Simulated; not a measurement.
```xyz
4

C     0.0000    0.0000   -0.7276
C     0.0000    0.0000    0.5520
S     0.0000    0.0000   -2.3128
Te    0.0000    0.0000    2.4884
```

Geometry: r2SCAN-D4/def2-SVP; core potentials replace the inner electrons of Te.

These are results of isolated molecule in a Gaussian basis; Kohn-Sham density functional theory, functional PBE0, not measurements.

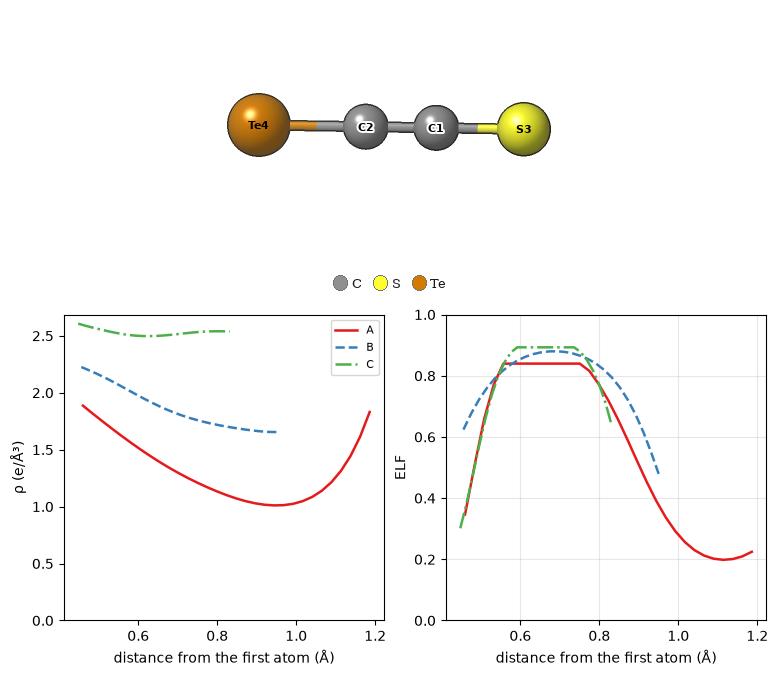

C₂STe (SMILES S=C=C=[Te]). Electron density and ELF along straight lines between neighbouring atoms. The curves leave out the atomic cores. The structure is drawn too.

Q: Which curve belongs to which contact (C–C, C–S and C–Te)? The first atom named is at distance zero.

A: Curve A: C–Te (1.94 Å): ρ is about 1 e/Å³ halfway; the ELF peaks at about 0.85 between the atoms; a covalent bond. Curve B: C–S (1.59 Å): ρ is about 1.7 e/Å³ halfway; the ELF peaks at about 0.90 between the atoms: localised, covalent bonding. Curve C: C–C (1.28 Å): ρ at the midpoint is about 2.5 e/Å³; the ELF peaks at about 0.90 between the atoms: a multiple bond.

Cost: the run behind this (4 atoms in its input) took 35 s (wall time) on one thread of Intel Xeon at 2.5 GHz (Skylake/Cascade Lake). Launch command: `dft run input.yaml --threads 1 --pin off --max-ram 2610MiB --events-out events.jsonl --progress --plain --runs-dir runs`. The host was shared, and the program was a development build.
